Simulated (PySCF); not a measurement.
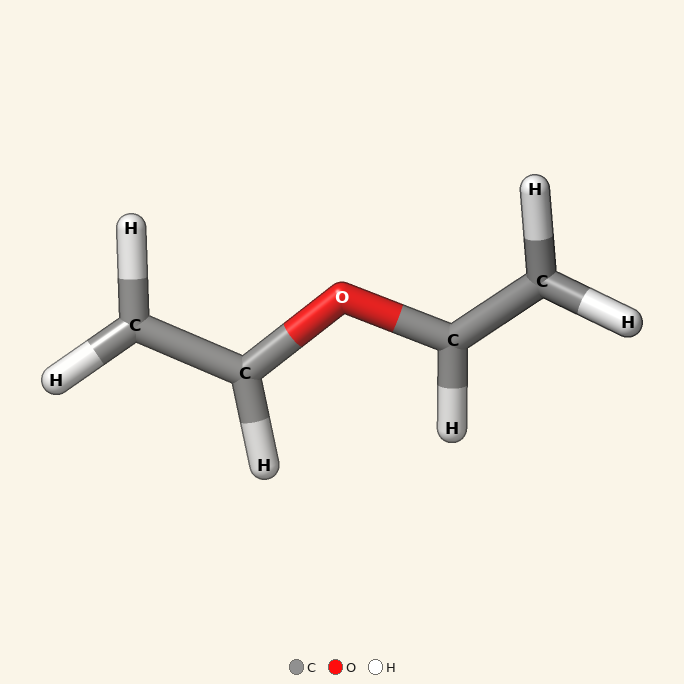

Geometry: a frame of a GFN2-xTB molecular-dynamics simulation, not a minimum. Method: PBE0/def2-SVPD, gas phase (PySCF 2.14.0). Excitations: vertical, linear response.

**What is the mean static polarisability?**

58.3 bohr³.

**Estimate the HOMO–LUMO gap.**

6.50 eV.

**What is the HOMO energy (Kohn–Sham orbital)?**

−6.45 eV.

**Estimate the dipole moment.**

1.32 D.

Run time: the TDDFT PBE0/def2-SVPD run behind this (11 atoms in its input) needed 21 s (wall time) on one thread of AMD EPYC, with a peak memory of 0.63 GiB. The host was shared, so the time is rough.
